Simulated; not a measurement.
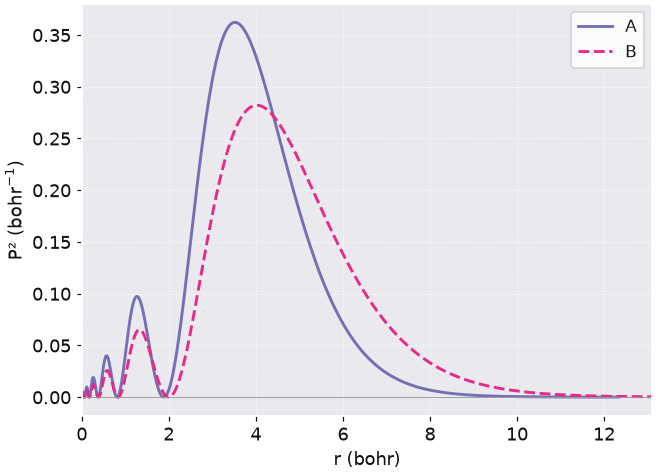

Two nuclei with the same 88 electrons, [Rn] 7s2, were computed: Ac⁺; Ra. Computed with the in-house radial solver: scalar-relativistic Kohn-Sham, LDA (Slater exchange, Perdew-Wang correlation), spin-polarised, spherical densities, finite nucleus.

The plot shows P² of the 7s up orbital in both runs (large components where relativistic).

Q: Which curve belongs to which run?

Answer: A is Ac⁺ (⟨r⟩ = 3.91 bohr, eigenvalue −9.47 eV); B is Ra (⟨r⟩ = 4.68 bohr, eigenvalue −3.42 eV). The larger nuclear charge pulls the orbital in.

Two timed runs behind this took 15 s of wall time each, on one thread (processor not recorded).
